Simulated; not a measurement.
# Simulated STM of V monolayer on Au(111), started antiferromagnetic, part 3 of 4

Aim: Tersoff-Hamann images and vacuum spectra of V monolayer on Au(111), started antiferromagnetic.

Plane-wave DFT, PBE, built-in PAW (the session's first sound run).

So far, work function, upper face (eV): step 2 (relaxation) 4.77.

## 3. Band densities for the images (continued)

Level of this step: plane-wave DFT, PBE, built-in PAW; Tersoff-Hamann images.

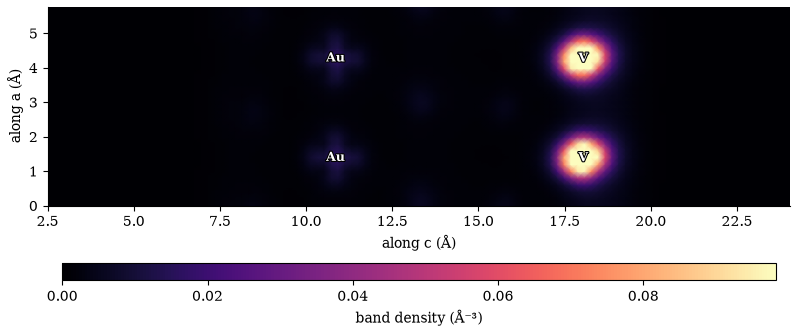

Band density in the ca plane at fractional y = 0.000, with atoms of Au and V within 0.2 Å of it. The map starts off the cell's origin, so that atoms lie inside it. The far vacuum is left out of the map.

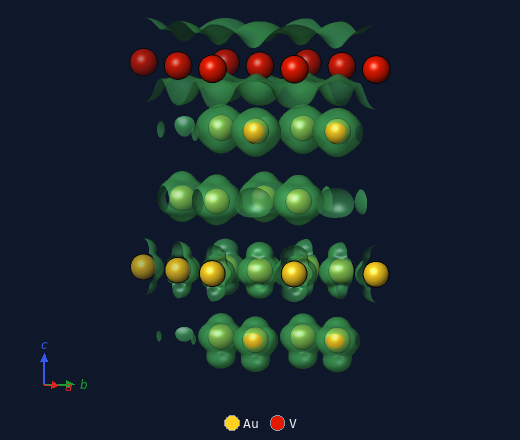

Surface of band density = 0.0032 Å⁻³, which holds about 70 % of the integral of its size. 1×2×1 cells are drawn.

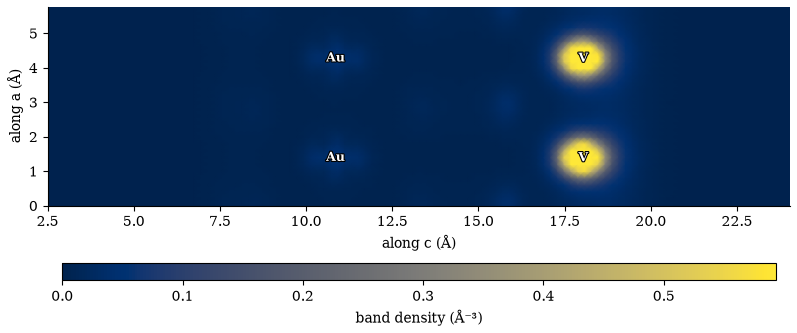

Band density in the ca plane at fractional y = 0.000, with atoms of Au and V within 0.2 Å of it. The map starts off the cell's origin, so that atoms lie inside it. The far vacuum is left out of the map.

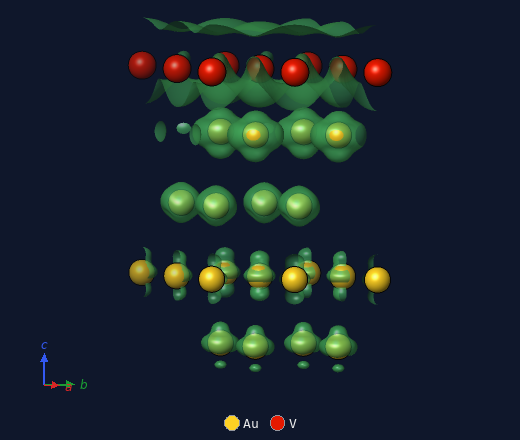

Surface of band density = 0.022 Å⁻³, which holds about 70 % of the integral of its size. 1×2×1 cells are drawn.

By hand: a state at energy E under a flat barrier decays with κ = 0.512 √(barrier in eV) Å⁻¹. For the window at +0.1 V the mean barrier is 4.83 − (+0.05) = 4.78 eV, so κ = 1.12 Å⁻¹ for states at the zone centre; the fit gives 1.09 Å⁻¹. It is smaller, as where the barrier has not reached its full height so near the surface.

Over the biases and setpoints the corrugation runs from 0.010 to 0.038 Å.

## 4. Another functional: hamiltonian.xc = "r2scan"

This step: plane-wave DFT, r2SCAN, built-in PAW; Tersoff-Hamann images, but for the change named below.

The geometry is kept and the functional is r2SCAN; other changes against the main runs: but for the change named below files and cutoff 420 → 500.

File input.yaml:

```yaml
crystal:
  lattice:
    - [5.7699913345, 0.0, 0.0]
    - [1.4424978336, 2.4984795376, 0.0]
    - [0.0, 0.0, 26.4223563932]
  atoms:
    - { symbol: Au, position: [0.33333333, 0.66666667, 0.3216972731] }
    - { symbol: Au, position: [0.83333333, 0.66666667, 0.3216972731] }
    - { symbol: Au, position: [0.0, 0.0, 0.4108486365] }
    - { symbol: Au, position: [0.5, 0.0, 0.4108486365] }
    - { symbol: Au, position: [0.1656092351, 0.3355664733, 0.5044729392] }
    - { symbol: Au, position: [0.6656092352, 0.3355664731, 0.5044729393] }
    - { symbol: Au, position: [0.3303115901, 0.6730096638, 0.5992103276] }
    - { symbol: Au, position: [0.8303115906, 0.6730096631, 0.599210328] }
    - { symbol: V, position: [-0.0016885422, 0.0049787761, 0.6828728584], spin: 3.0 }
    - { symbol: V, position: [0.4983114535, 0.0049787804, 0.6828728582], spin: -3.0 }
magnetization:
  spin_polarized: true
kpoints:
  mp_grid: { grid: [12, 24, 1] }
hamiltonian:
  xc: r2scan
scf:
  occupations: { method: fermi_dirac, width: 0.05 }
  convergence: { dr2_threshold: 1.0e-09 }
  n_extra_bands: 22
efield:
  axis: 3
  dipole_correction: true
  ramp_position: 0.97
  ramp_width: 0.06
output:
  band_densities: [{ e_range: [-0.5, 0] }, { e_range: [0, 0.5] }]
  write_potential: true
  write_density: true
  volumetric_format: npy
```

Command:

```console
$ dft run input.yaml --threads 8 --pin off --max-ram 12288MiB --backend cpu --events-out ev --progress --plain --runs-dir out
```

Numbers of over 12 decimals in the logs are rounded to 6 here.

Log:

```text
[...]
Crystal: 10 atoms, lattice volume = 380.910 Å³
Basis set: ecut = 500 eV, 9653 PW (Γ), exchange–correlation on 180×96×800 points (64 copies of the dense FFT grid, shifted against one another)
Bands: 111, of which v1, the nominal top of the filled ones, is band 89 counted from 1 (88 counted from 0)
Symmetry: 1 space group operations
k-points: 146 of 288 (time reversal used)
[...]
Starting moments: Σ|m| = 6 μB on 2 of 10 sites
[...]
SCF iter   1: F=—  HF=-111140.388091 eV  |F-HF|=—  |Δ(HF+E_count)|=         —  Δρ=2.42e-2 (↑2.42e-2 ↓2.42e-2)  dr2=7.96e1  dr2_τ=1.37e-1  dr2_m=7.95e-2  M=-0.000 μB ∫|m|=5.964 μB  β_m=0.30  ethr=3.10e-3  p=-0.000 e·Å  D=-5.67e-6 V/Å  ΔV_dip=0.00 eV  dr2_dipole=3.18e1  V_vac-E_F(+/−)=5.20/5.20 eV  ⟨swp⟩=6.7  Hψ=126414  notcnv=0  defer=1214
[...]
SCF iter  37: F=-111138.990577 eV  HF=-111138.990577 eV  |F-HF|=2.91e-11  |Δ(HF+E_count)|=  5.82e-11  Δρ=6.07e-8 (↑6.07e-8 ↓2.08e-8)  dr2=7.65e-11  dr2_τ=3.16e-13  dr2_m=2.68e-12  M=0.000 μB ∫|m|=6.020 μB  ethr=1.00e-12  p=0.012 e·Å  D=5.68e-3 V/Å  ΔV_dip=-0.15 eV  dr2_dipole=1.52e-12  V_vac-E_F(+/−)=5.00/5.15 eV  ⟨swp⟩=2.0  Hψ=43491  notcnv=0
SCF 1 converged in 37 iterations: F = -111138.990577 eV  dr2 = 7.65e-11
[...]
WARN: The input density's exchange-correlation potential varies sharply where the density is thin. Do not read a vacuum level from v_tot or v_xc, or from such a field of the output density. On a cell that repeats whose density bears no net charge and no dipole along the vacuum's axis use v_es (v_loc + v_h of the components); under efield.dipole_correction with no amplitude use v_es + v_field, which holds any external [...]
this state was not tested for a lower state beside it, because the mixer in use, unlike msr1, does not test its closes by its own steps (another_mixer; see scf.mixing.algorithm and scf.lower_state_search)
SCF converged after 37 iterations
an eigenvalue changed by more than its tolerance at an iteration that met the thresholds in force, so the SCF went on 2 times, its first undamped step at iteration 33: the last check found none over its tolerance
Magnetization: 0.0000 μB (89.0000 up, 89.0000 down)
Absolute magnetization: 6.0364 μB (∫|ρ↑−ρ↓|, with the PAW one-centre terms)
[...]
Per-site moments (μB) at R_I (Å): [(-0.003681, 1.190061), (0.00368094, 1.190061), (-0.00743375, 1.190061), (0.00743367, 1.190061), (0.00627486, 1.190061), (-0.00627492, 1.190061), (-0.0082927, 1.140086), (0.00829257, 1.140086), (2.451594, 1.140086), (-2.451590, 1.140086)]
Free energy (F): -111138.990577 eV
[...]
Internal energy: -111138.942967 eV  (E = F + TS)
E sigma→0 (E₀):  -111138.966772 eV
Entropy (-TS):   -0.047610 eV (-4.761 meV/atom)
Fermi energy:    5.715022 eV
Dipole field:    D = 0.005683 V/Å  (p = 0.011964 e·Å, saw-weighted, corrected)
Work function:   Φ+ = 5.0027 eV   Φ− = 5.1529 eV
[...]
--- Band table (eV; the first three rows and the last of 292) ---
  k-point 0 ↑: bands = [... 85 lower, 4.3519, 4.8429, 5.1836, 5.7197, 5.8287, 6.0692, 6.4253, 6.4637, ... 18 higher]
  k-point 1 ↑: bands = [... 85 lower, 4.4097, 4.8787, 5.2287, 5.7334, 5.8609, 6.0376, 6.2710, 6.4967, ... 18 higher]
  k-point 2 ↑: bands = [... 85 lower, 4.5450, 4.9298, 5.3179, 5.6648, 5.9135, 6.0052, 6.1851, 6.5807, ... 18 higher]
  k-point 145 ↓: bands = [... 85 lower, 5.6647, 5.7380, 5.8698, 6.3302, 6.4030, 6.5099, 6.9953, 7.8439, ... 18 higher]
--- Band densities, each state counted as filled ---
  window                                       electrons  max residual (eV)  cut levels
  e_range: [-0.5, 0]                 1.815972 + 1.815972             4.3e-6           0
  e_range: [0, 0.5]                  1.253472 + 1.253472             2.2e-4           0
```

The job ended after 24 min (8 threads of Arm Neoverse V2, shared host; peak memory 10 GiB).

This step gave:

```yaml
energy_at_zero_smearing: -111138.9668 eV
work_function_upper_face: 5.003 eV
work_function_lower_face: 5.153 eV
dipole_along_the_normal: 0.01196 e·Å
decay_constant_at_minus_0p5_v: 1.202 Å⁻¹
decay_constant_at_plus_0p5_v: 1.169 Å⁻¹
step_between_the_vacuum_levels: -0.1502 eV
```

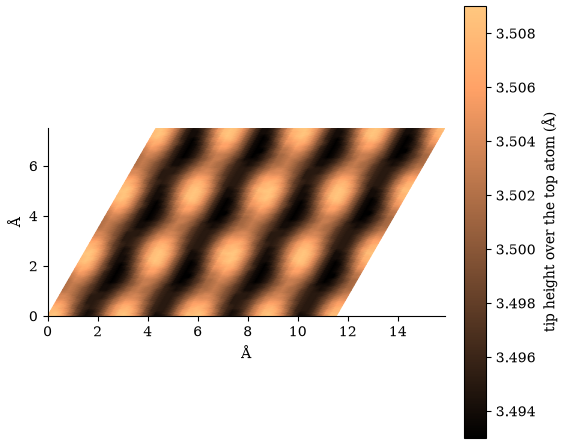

Tip height over the top atom over a1 and a2. Constant current at the density 3.043e-04 e/Å^3, sample bias -0.5 V. The cell is repeated, with its origin at the lower left corner.

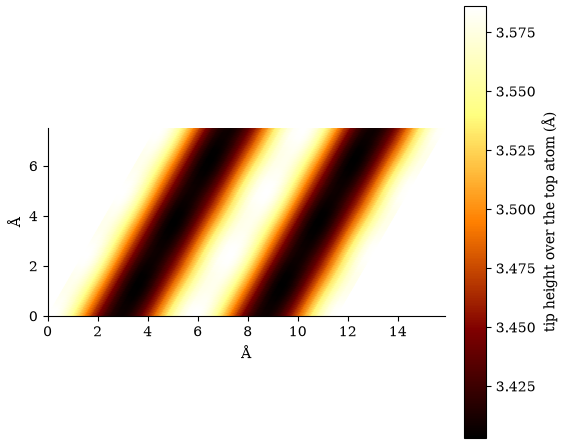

Tip height over the top atom over a1 and a2. Constant current at the density 3.043e-04 e/Å^3, sample bias -0.5 V, tip polarisation 0.4 along the up spin. The cell is repeated, with its origin at the lower left corner.

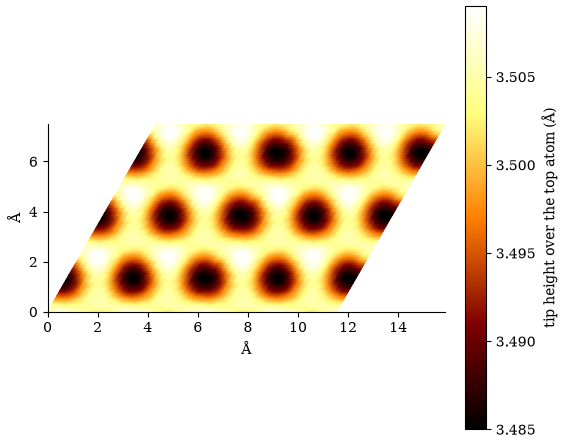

Tip height over the top atom over a1 and a2. Constant current at the density 7.725e-05 e/Å^3, sample bias +0.5 V. The cell is repeated, with its origin at the lower left corner.

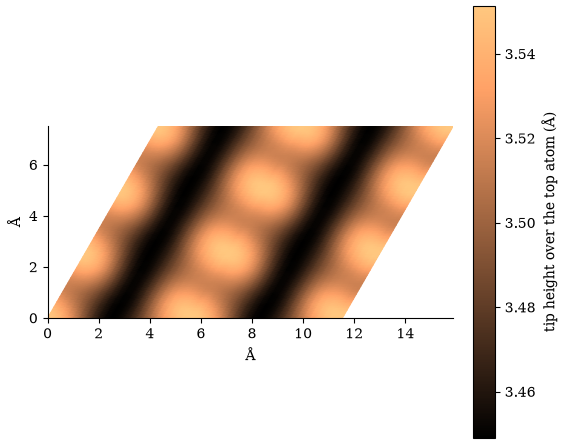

Tip height over the top atom over a1 and a2. Constant current at the density 7.725e-05 e/Å^3, sample bias +0.5 V, tip polarisation 0.4 along the up spin. The cell is repeated, with its origin at the lower left corner.

Site moment by atom:

| atom | site moment (μB) |
| --- | --- |
| Au1 | 0.00 |
| Au2 | 0.00 |
| Au3 | -0.01 |
| Au4 | 0.01 |
| Au5 | 0.01 |
| Au6 | -0.01 |
| Au7 | -0.01 |
| Au8 | 0.01 |
| V9 | 2.45 |
| V10 | -2.45 |

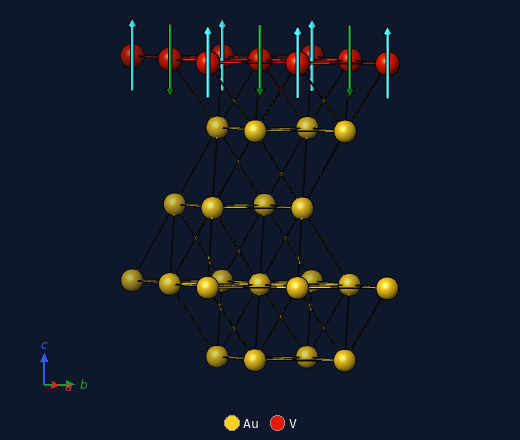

Site moment as arrows, the longest 2.45 μB. Up and down stand for the sign. Arrows give size and sign along the axis of quantisation, drawn up and down the page. The two directions have two colours. 1×2×1 cells are drawn. Some periodic images of atoms are drawn too.

The work function comes to 5.00 eV, +0.17 eV from the first level.

## 5. Another functional: hamiltonian.xc = "rpbe"

This step: plane-wave DFT, RPBE, built-in PAW; Tersoff-Hamann images, but for the change named below.

The geometry is kept and the functional is RPBE; other changes against the main runs: but for the change named below files.

Changes to input.yaml since step 4:

```diff
@@ -21,3 +21,3 @@
 hamiltonian:
-  xc: r2scan
+  xc: rpbe
 scf:
```

Log:

```text
[...]
Crystal: 10 atoms, lattice volume = 380.910 Å³
Basis set: ecut = 420 eV, 7461 PW (Γ)
Bands: 111, of which v1, the nominal top of the filled ones, is band 89 counted from 1 (88 counted from 0)
Symmetry: 1 space group operations
k-points: 146 of 288 (time reversal used)
[...]
Starting moments: Σ|m| = 6 μB on 2 of 10 sites
[...]
SCF iter   1: F=—  HF=-111142.541831 eV  |F-HF|=—  |Δ(HF+E_count)|=         —  Δρ=3.78e-2 (↑3.78e-2 ↓3.78e-2)  dr2=1.05e2  dr2_m=2.09e0  M=-0.000 μB ∫|m|=3.810 μB  β_m=0.30  ethr=3.10e-3  p=-0.000 e·Å  D=-3.25e-7 V/Å  ΔV_dip=0.00 eV  dr2_dipole=4.10e1  V_vac-E_F(+/−)=4.85/4.85 eV  ⟨swp⟩=6.4  Hψ=126107  notcnv=0  defer=1045
[...]
SCF iter  17: F=-111138.371529 eV  HF=-111138.371529 eV  |F-HF|=4.66e-10  |Δ(HF+E_count)|=  4.95e-10  Δρ=1.54e-7 (↑1.54e-7 ↓1.54e-7)  dr2=5.88e-10  dr2_m=1.47e-11  M=-0.000 μB ∫|m|=5.166 μB  ethr=1.00e-12  p=0.020 e·Å  D=9.43e-3 V/Å  ΔV_dip=-0.25 eV  dr2_dipole=1.01e-12  V_vac-E_F(+/−)=4.71/4.96 eV  ⟨swp⟩=13.3  Hψ=152361  notcnv=0
SCF 1 converged in 17 iterations: F = -111138.371529 eV  dr2 = 5.88e-10
[...]
SCF converged after 17 iterations
Magnetization: -0.0000 μB (89.0000 up, 89.0000 down)
Absolute magnetization: 5.1781 μB (∫|ρ↑−ρ↓|, with the PAW one-centre terms)
[...]
Per-site moments (μB) at R_I (Å): [(-0.00364129, 1.190061), (0.00364129, 1.190061), (-0.0047416, 1.190061), (0.0047416, 1.190061), (0.00614106, 1.190061), (-0.00614106, 1.190061), (-0.00698924, 1.140086), (0.00698925, 1.140086), (2.127994, 1.140086), (-2.127994, 1.140086)]
Free energy (F): -111138.371529 eV
[...]
Internal energy: -111138.315692 eV  (E = F + TS)
E sigma→0 (E₀):  -111138.343610 eV
Entropy (-TS):   -0.055837 eV (-5.584 meV/atom)
Fermi energy:    5.963963 eV
Dipole field:    D = 0.009435 V/Å  (p = 0.019861 e·Å, saw-weighted, corrected)
Work function:   Φ+ = 4.7109 eV   Φ− = 4.9602 eV
[...]
--- Band table (eV; the first three rows and the last of 292) ---
  k-point 0 ↑: bands = [... 85 lower, 4.6613, 5.0396, 5.4553, 5.8693, 6.0334, 6.2234, 6.5336, 6.6276, ... 18 higher]
  k-point 1 ↑: bands = [... 85 lower, 4.7220, 5.0884, 5.5107, 5.9157, 6.0497, 6.2016, 6.4166, 6.6629, ... 18 higher]
  k-point 2 ↑: bands = [... 85 lower, 4.8603, 5.1555, 5.6093, 5.9066, 6.1121, 6.1905, 6.3422, 6.7177, ... 18 higher]
  k-point 145 ↓: bands = [... 85 lower, 5.9128, 6.0006, 6.0682, 6.2408, 6.4833, 6.6692, 7.0105, 7.7673, ... 18 higher]
--- Band densities, each state counted as filled ---
  window                                       electrons  max residual (eV)  cut levels
  e_range: [-0.5, 0]                 1.975694 + 1.975694             3.3e-6           0
  e_range: [0, 0.5]                  1.625000 + 1.625000             4.6e-4           0
```

Elapsed: 6.4 min, on 8 threads; peak memory 11 GiB; 51 min of CPU time.

This step gave:

```yaml
energy_at_zero_smearing: -111138.3436 eV
work_function_upper_face: 4.711 eV
work_function_lower_face: 4.960 eV
dipole_along_the_normal: 0.01986 e·Å
decay_constant_at_minus_0p5_v: 1.115 Å⁻¹
decay_constant_at_plus_0p5_v: 1.093 Å⁻¹
step_between_the_vacuum_levels: -0.2493 eV
```

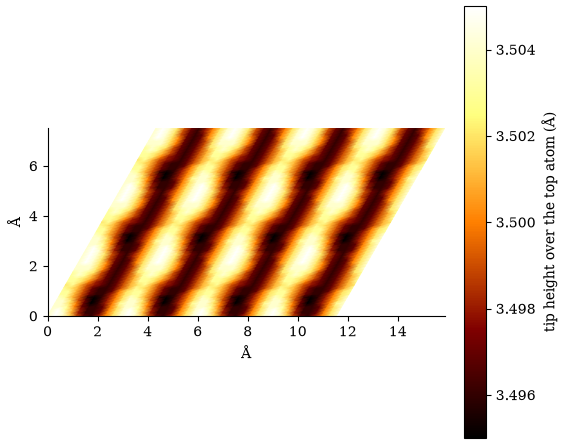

Tip height over the top atom over a1 and a2. Constant current at the density 3.646e-04 e/Å^3, sample bias -0.5 V. The cell is repeated, with its origin at the lower left corner.

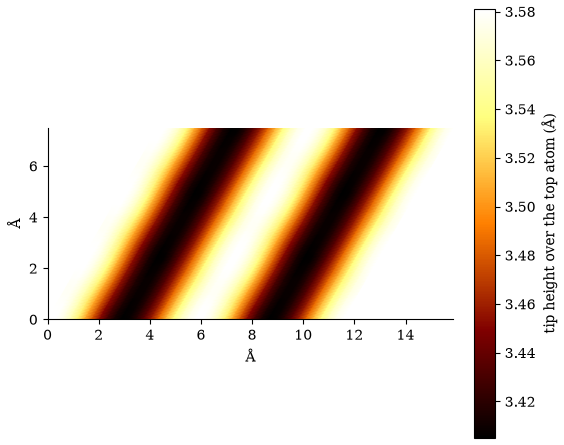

Tip height over the top atom over a1 and a2. Constant current at the density 3.646e-04 e/Å^3, sample bias -0.5 V, tip polarisation 0.4 along the up spin. The cell is repeated, with its origin at the lower left corner.

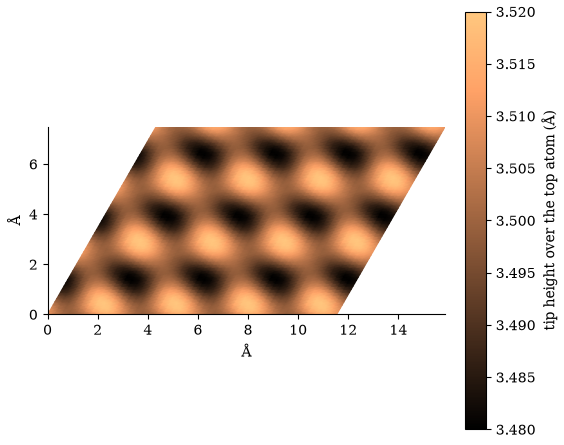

Tip height over the top atom over a1 and a2. Constant current at the density 1.224e-04 e/Å^3, sample bias +0.5 V. The cell is repeated, with its origin at the lower left corner.

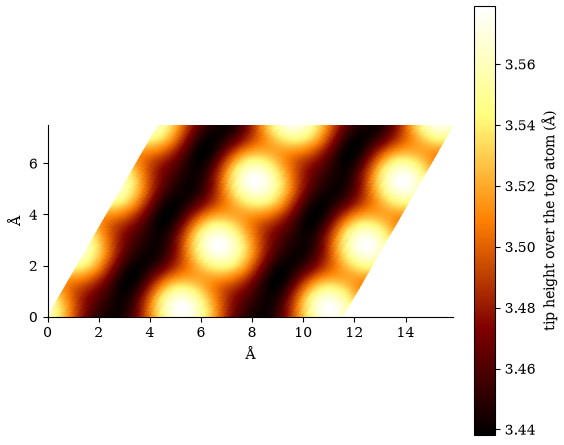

Tip height over the top atom over a1 and a2. Constant current at the density 1.224e-04 e/Å^3, sample bias +0.5 V, tip polarisation 0.4 along the up spin. The cell is repeated, with its origin at the lower left corner.

Site moment by atom:

| atom | site moment (μB) |
| --- | --- |
| Au1 | 0.00 |
| Au2 | 0.00 |
| Au3 | 0.00 |
| Au4 | 0.00 |
| Au5 | 0.01 |
| Au6 | -0.01 |
| Au7 | -0.01 |
| Au8 | 0.01 |
| V9 | 2.13 |
| V10 | -2.13 |

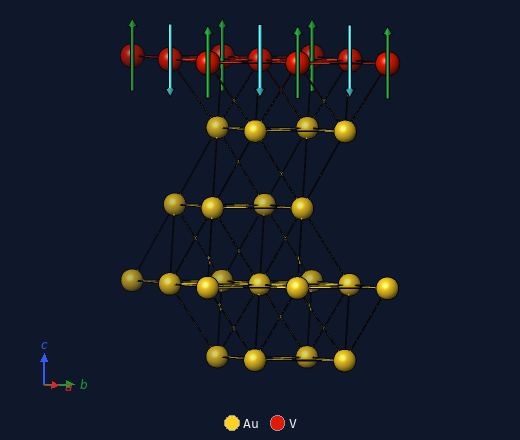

Site moment as arrows, the longest 2.13 μB. Up and down stand for the sign. Arrows give size and sign along the axis of quantisation, drawn up and down the page. The two directions have two colours. 1×2×1 cells are drawn. Some periodic images of atoms are drawn too.

The work function comes to 4.71 eV, -0.12 eV from the first level.

(Continued in part 4 of 4.)

[Logs are printed without paths, hosts, clocks, repeated set-up lines and the standing remarks that a program may print on its own settings, such as how far it seeks lower states.]

[Hosts, paths, dates, database ids (printed as entryN), source tags and the programs' standing remarks are cut or masked in the printed files.]
